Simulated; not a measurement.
AlH₂Cl₃: nudged elastic band

The run: nudged elastic band of AlH₂Cl₃. Method and program: RHF/def2-SVP.

It belongs to a series of runs on one base structure; here: band between the two ends. Figures and captions count atoms from 1; the log counts them from 0 in places.

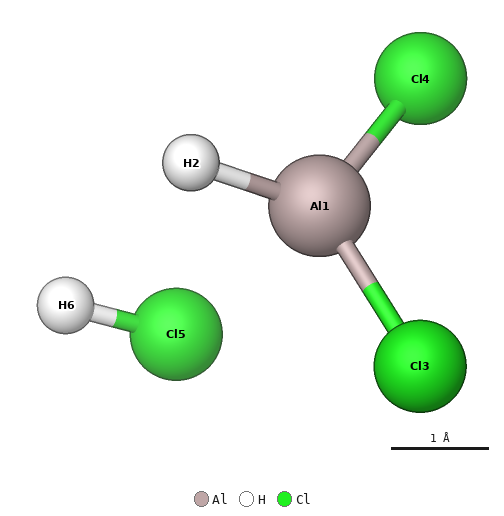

**Figure 1.** The structure as given in the input (ball-and-stick view, seen at a tilt; atoms are numbered from 1 in the order of the input). Sticks mark near contacts. Bond lengths as drawn: Al–Cl 2.11 Å, Al–H 1.56 Å and Cl–H 1.28 Å.

## Results in brief

| quantity | value |
| --- | --- |
| outcome | converged |
| highest image above the start | 0.788 eV |
| highest image above the end | 1.845 eV |
| hardware | 1 thread of Intel Xeon @ 2.60GHz (Ice Lake), 24 GiB of memory available, shared host |
| wall time | 74 s |
| peak memory | 0.17 GiB |

Whether the highest image is a saddle point, and of what order, was not checked.

## The input
```yaml
crystal:
  periodic: [false, false, false]
  atoms:
    - { symbol: Al, position_ang: [-0.000325, 0.205831, -0.024391] }
    - { symbol: H, position_ang: [0.000578, 0.754012, 1.435712] }
    - { symbol: Cl, position_ang: [1.791131, 0.138272, -1.128979] }
    - { symbol: Cl, position_ang: [-1.807458, 0.047007, -1.093466] }
    - { symbol: Cl, position_ang: [0.075706, -2.430693, 1.003905] }
    - { symbol: H, position_ang: [0.089468, -2.09523, 2.235218] }
basis:
  gaussian: { orbitals: def2-SVP }
hamiltonian:
  xc: hf
neb:
  order_check: false
  images: 7
  f_tol: 0.03
  max_iterations: 60
  final_atoms:
    - { symbol: Al, position_ang: [0.02067571, -0.79785031, -0.55024028] }
    - { symbol: H, position_ang: [0.02123368, 0.28281238, 2.28459372] }
    - { symbol: Cl, position_ang: [1.79215012, 0.229882, -0.91967003] }
    - { symbol: Cl, position_ang: [-1.80671168, 0.14291304, -0.87659113] }
    - { symbol: Cl, position_ang: [0.07617143, -2.78853547, 0.05868066] }
    - { symbol: H, position_ang: [0.04558075, -0.45002265, 2.43122606] }
  initial_path:
    images:
      - { positions_ang: [[-0.000325, 0.205831, -0.024391], [0.000578, 0.754012, 1.435712], [1.791131, 0.138272, -1.128979], [-1.807458, 0.047007, -1.093466], [0.075706, -2.430693, 1.003905], [0.089468, -2.09523, 2.235218]] }
      - { positions_ang: [[-0.00171224, 0.15555846, -0.0165196], [0.0018328, 0.5608561, 1.55601335], [1.8229879, 0.11128401, -1.126548], [-1.8415184, 0.03686188, -1.09418672], [0.08662362, -2.42370318, 0.94662346], [0.08088633, -1.82165826, 2.16261651]] }
      - { positions_ang: [[-0.00309949, 0.10528591, -0.0086482], [0.00308759, 0.36770019, 1.6763147], [1.85484479, 0.08429601, -1.124117], [-1.87557879, 0.02671676, -1.09490744], [0.09754124, -2.41671336, 0.88934192], [0.07230466, -1.54808652, 2.09001502]] }
      - { positions_ang: [[-0.00448673, 0.05501337, -0.00077679], [0.00434239, 0.17454429, 1.79661605], [1.88670169, 0.05730802, -1.121686], [-1.90963919, 0.01657164, -1.09562816], [0.10845886, -2.40972354, 0.83206037], [0.06372298, -1.27451478, 2.01741353]] }
      - { positions_ang: [[-0.00587398, 0.00474083, 0.00709461], [0.00559718, -0.01861161, 1.9169174], [1.91855859, 0.03032003, -1.119255], [-1.94369958, 0.00642652, -1.09634888], [0.11937648, -2.40273372, 0.77477883], [0.05514131, -1.00094304, 1.94481204]] }
      - { positions_ang: [[0.00076344, -0.19590696, -0.13223911], [0.00950631, 0.05674439, 2.00883648], [1.88695647, 0.08021052, -1.06935876], [-1.90945261, 0.04054815, -1.04140944], [0.10857521, -2.49918416, 0.59575429], [0.05275117, -0.86321294, 2.06641555]] }
      - { positions_ang: [[0.00740086, -0.39655474, -0.27157284], [0.01341543, 0.13210038, 2.10075556], [1.85535435, 0.13010101, -1.01946251], [-1.87520563, 0.07466978, -0.98647001], [0.09777395, -2.59563459, 0.41672975], [0.05036103, -0.72548284, 2.18801905]] }
      - { positions_ang: [[0.01403829, -0.59720253, -0.41090656], [0.01732456, 0.20745638, 2.19267464], [1.82375223, 0.17999151, -0.96956627], [-1.84095866, 0.10879141, -0.93153057], [0.08697269, -2.69208503, 0.23770521], [0.04797089, -0.58775275, 2.30962256]] }
      - { positions_ang: [[0.02067571, -0.79785031, -0.55024028], [0.02123368, 0.28281238, 2.28459372], [1.79215012, 0.229882, -0.91967003], [-1.80671168, 0.14291304, -0.87659113], [0.07617143, -2.78853547, 0.05868066], [0.04558075, -0.45002265, 2.43122606]] }
```

Run as:
```bash
dft run input.yaml --threads 1 --pin off --max-ram 2048MiB --backend cpu --events-out ev --progress --plain --runs-dir out
```

## Output
```
Engine: dft, x86_64-unknown-linux-gnu
Functional definition: HF
  exchange = exact_x
  correlation = 0
796 factors; integrals over basis functions are off by at most 2.2e-4 eV
mean field evaluation 1: about -44114.4979 eV, gradient 1.9e1 eV
mean field evaluation 2: about -44114.5019 eV, gradient 1.9e1 eV
mean field evaluation 4: about -44115.8067 eV, gradient 1.5e0 eV
mean field evaluation 8: about -44115.8191 eV, gradient 3.6e-4 eV
mean field -44115.81907530 eV, -1621.2264482411 hartree, gradient 8.2e-6 eV, S^2 0.000000; 0 other end points of the search recorded, 0 dependent functions left out
the calculation of the forces begins
reference -44115.81907530 eV, -1621.2264482411 hartree; 33, 33 occupied and 49, 49 virtual orbitals, 796 factors
799 factors; integrals over basis functions are off by at most 7.0e-4 eV
mean field evaluation 16: about -44116.8755 eV, gradient 1.6e-1 eV
mean field -44116.87583345 eV, -1621.2652833869 hartree, gradient 1.3e-5 eV, S^2 0.000000; 0 other end points of the search recorded, 0 dependent functions left out
[... from here on the field's lines of each further geometry are left out, up to the last ...]
NEB iter   1: max|band force component| = 3.739e0 eV/Å  barrier→ = 1.9630 eV  barrier← = 3.0198 eV  Δτ_max = 0.2000 Å  (236 SCF iters)
NEB iter   2: max|band force component| = 1.493e0 eV/Å  barrier→ = 0.8746 eV  barrier← = 1.9313 eV  Δτ_max = 0.2000 Å  (195 SCF iters)
NEB iter   3: max|band force component| = 1.152e0 eV/Å  barrier→ = 0.6974 eV  barrier← = 1.7542 eV  Δτ_max = 0.0925 Å  (179 SCF iters)
NEB iter   4: max|band force component| = 8.573e-1 eV/Å  barrier→ = 0.6587 eV  barrier← = 1.7154 eV  CI = image 3  Δτ_max = 0.1694 Å  (169 SCF iters)
NEB iter   5: max|band force component| = 1.671e0 eV/Å  barrier→ = 0.8085 eV  barrier← = 1.8653 eV  CI = image 3  Δτ_max = 0.0617 Å  (180 SCF iters)
NEB iter   6: max|band force component| = 3.182e-1 eV/Å  barrier→ = 0.7894 eV  barrier← = 1.8462 eV  CI = image 3  Δτ_max = 0.0108 Å  (171 SCF iters)
NEB iter   7: max|band force component| = 5.280e-2 eV/Å  barrier→ = 0.7880 eV  barrier← = 1.8448 eV  CI = image 3  Δτ_max = 0.0070 Å  (166 SCF iters)
the calculation of the forces begins
reference -44116.87382485 eV, -1621.2652095720 hartree; 33, 33 occupied and 49, 49 virtual orbitals, 799 factors
798 factors; integrals over basis functions are off by at most 1.2e-3 eV
mean field evaluation 512: about -44113.7489 eV, gradient 1.9e1 eV
mean field -44115.03118829 eV, -1621.1974939275 hartree, gradient 5.1e-6 eV, S^2 0.000000; 1 other end points of the search recorded, 0 dependent functions left out
the calculation of the forces begins
reference -44115.03118829 eV, -1621.1974939275 hartree; 33, 33 occupied and 49, 49 virtual orbitals, 798 factors
NEB iter   8: max|band force component| = 2.159e-2 eV/Å  barrier→ = 0.7879 eV  barrier← = 1.8446 eV  CI = image 3  Δτ_max = 0.0000 Å  (349 SCF iters)
```

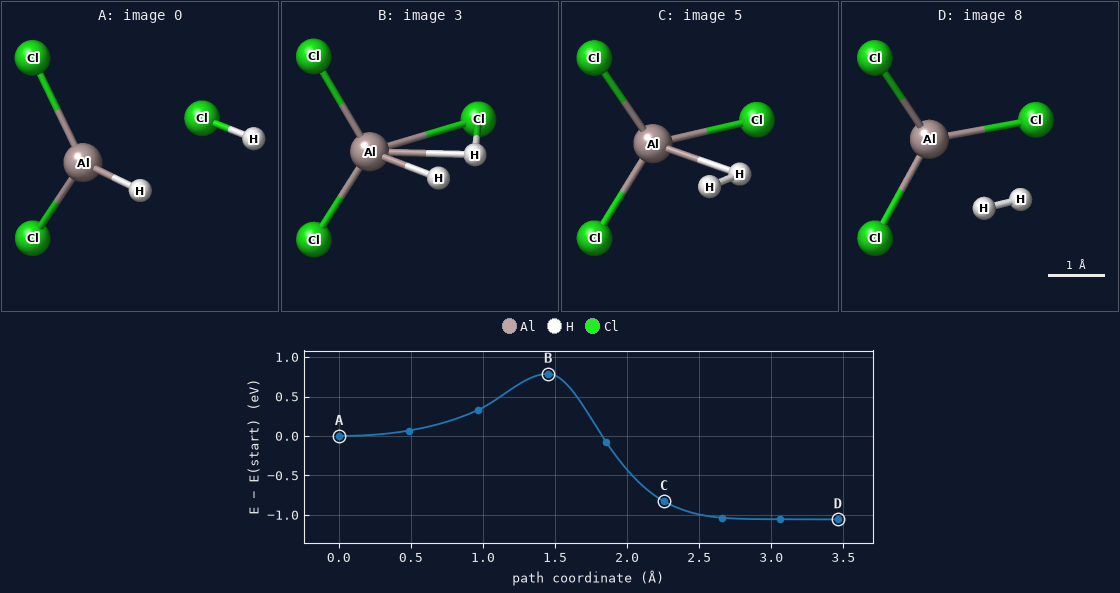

**Figure 2.** Images of the last band (counted from 0; ball-and-stick, seen at a tilt) above the energy along the path; the line is a cubic interpolation that uses the forces. The highest image is number 3, 0.788 eV above the start and 1.845 eV above the end (the climbing image); the end lies 1.057 eV below the start. The path is 3.46 Å long. The band converged in 8 iterations.

```
Total energy: -44115.03118829 eV, -1621.1974939275 hartree
Atom 0 at     0.012814    -0.242361    -0.003485 Å, force    -0.002099    -0.005509    -0.007981 eV/Å
Atom 1 at     0.021967     0.083255     1.624778 Å, force    -0.000244     0.011866     0.017717 eV/Å
Atom 2 at     1.820620     0.174968    -0.969305 Å, force     0.000429    -0.000966    -0.001904 eV/Å
Atom 3 at    -1.833949     0.086249    -0.929313 Å, force     0.001430    -0.001903    -0.001716 eV/Å
Atom 4 at     0.076549    -2.394346     1.006598 Å, force    -0.001523     0.015941     0.003475 eV/Å
Atom 5 at     0.051098    -1.088567     1.698725 Å, force     0.002008    -0.019429    -0.009591 eV/Å
Dipole moment:     0.007028    -0.093481     0.422495 e Å
this run last wrote the band of iteration 8 to [file]
```

## The last band as extended XYZ (Å, eV, eV/Å)
```
6
Properties=species:S:1:pos:R:3:forces:R:3 image=0 energy=-44115.81907
Al   -0.0003    0.2058   -0.0244   -0.0001   0.0010   0.0015
H     0.0006    0.7540    1.4357    0.0000  -0.0002  -0.0018
Cl    1.7911    0.1383   -1.1290    0.0000  -0.0002   0.0001
Cl   -1.8075    0.0470   -1.0935    0.0001  -0.0001   0.0001
Cl    0.0757   -2.4307    1.0039    0.0000  -0.0003  -0.0017
H     0.0895   -2.0952    2.2352    0.0001  -0.0002   0.0018
6
Properties=species:S:1:pos:R:3:forces:R:3 image=1 energy=-44115.75106
Al    0.0035    0.0938   -0.0064   -0.0019   0.0844  -0.0007
H     0.0092    0.5012    1.5021   -0.0039   0.1348  -0.0433
Cl    1.8049    0.1495   -1.0925   -0.0125  -0.0028  -0.0409
Cl   -1.8211    0.0577   -1.0539    0.0117  -0.0025  -0.0411
Cl    0.0793   -2.4385    1.0037   -0.0004  -0.0049  -0.0276
H     0.0733   -1.7445    2.0750    0.0070  -0.2090   0.1536
6
Properties=species:S:1:pos:R:3:forces:R:3 image=2 energy=-44115.48850
Al    0.0073   -0.0292    0.0095   -0.0106   0.3707   0.0157
H     0.0156    0.2862    1.5521   -0.0094   0.3632  -0.1144
Cl    1.8216    0.1556   -1.0274    0.0042  -0.0321  -0.1027
Cl   -1.8361    0.0642   -0.9876   -0.0042  -0.0327  -0.1030
Cl    0.0790   -2.4365    1.0399    0.0023  -0.0762   0.0491
H     0.0618   -1.4212    1.8414    0.0177  -0.5928   0.2552
6
Properties=species:S:1:pos:R:3:forces:R:3 image=3 energy=-44115.03119
Al    0.0128   -0.2424   -0.0035   -0.0021  -0.0055  -0.0080
H     0.0220    0.0833    1.6248   -0.0002   0.0119   0.0177
Cl    1.8206    0.1750   -0.9693    0.0004  -0.0010  -0.0019
Cl   -1.8339    0.0862   -0.9293    0.0014  -0.0019  -0.0017
Cl    0.0765   -2.3943    1.0066   -0.0015   0.0159   0.0035
H     0.0511   -1.0886    1.6987    0.0020  -0.0194  -0.0096
6
Properties=species:S:1:pos:R:3:forces:R:3 image=4 energy=-44115.89033
Al    0.0173   -0.4382   -0.0625    0.0292  -1.4524  -0.4371
H     0.0241    0.0187    1.7066    0.0155  -0.4101   0.5703
Cl    1.8090    0.2000   -0.9333   -0.0926   0.1273   0.2207
Cl   -1.8204    0.1152   -0.8951    0.0918   0.1307   0.2186
Cl    0.0748   -2.4631    0.8590    0.0008  -0.4769  -1.0046
H     0.0443   -0.8135    1.7533   -0.0446   2.0814   0.4320
6
Properties=species:S:1:pos:R:3:forces:R:3 image=5 energy=-44116.64558
Al    0.0207   -0.6222   -0.1570    0.0092  -0.4983  -0.2502
H     0.0224    0.0957    1.7778   -0.0048   0.2713   0.1542
Cl    1.7920    0.2370   -0.8635   -0.0448   0.0206   0.1372
Cl   -1.8031    0.1526   -0.8266    0.0468   0.0220   0.1360
Cl    0.0756   -2.5887    0.6380    0.0021  -0.3005  -0.4627
H     0.0414   -0.6552    1.8593   -0.0085   0.4849   0.2855
6
Properties=species:S:1:pos:R:3:forces:R:3 image=6 energy=-44116.85448
Al    0.0223   -0.7274   -0.2526    0.0004  -0.0541  -0.0400
H     0.0214    0.1968    1.8389   -0.0012   0.0574   0.0194
Cl    1.7911    0.2488   -0.7801   -0.0001  -0.0099   0.0247
Cl   -1.8020    0.1620   -0.7439    0.0015  -0.0103   0.0246
Cl    0.0769   -2.7261    0.3692    0.0001  -0.0509  -0.0880
H     0.0393   -0.5350    1.9966   -0.0008   0.0678   0.0593
6
Properties=species:S:1:pos:R:3:forces:R:3 image=7 energy=-44116.87383
Al    0.0219   -0.7759   -0.4066   -0.0001  -0.0020  -0.0038
H     0.0188    0.2534    2.0404    0.0000   0.0031   0.0045
Cl    1.7944    0.2419   -0.8093    0.0003  -0.0007  -0.0013
Cl   -1.8061    0.1547   -0.7705   -0.0002  -0.0007  -0.0013
Cl    0.0767   -2.7821    0.1593    0.0000  -0.0012  -0.0037
H     0.0434   -0.4728    2.2146    0.0000   0.0015   0.0055
6
Properties=species:S:1:pos:R:3:forces:R:3 image=8 energy=-44116.87583
Al    0.0207   -0.7978   -0.5502   -0.0002   0.0013   0.0032
H     0.0212    0.2828    2.2846    0.0006  -0.0204   0.0030
Cl    1.7921    0.2299   -0.9197    0.0027  -0.0019  -0.0001
Cl   -1.8067    0.1429   -0.8766   -0.0025  -0.0021  -0.0002
Cl    0.0762   -2.7885    0.0587   -0.0001   0.0047  -0.0002
H     0.0456   -0.4500    2.4312   -0.0005   0.0184  -0.0058
```
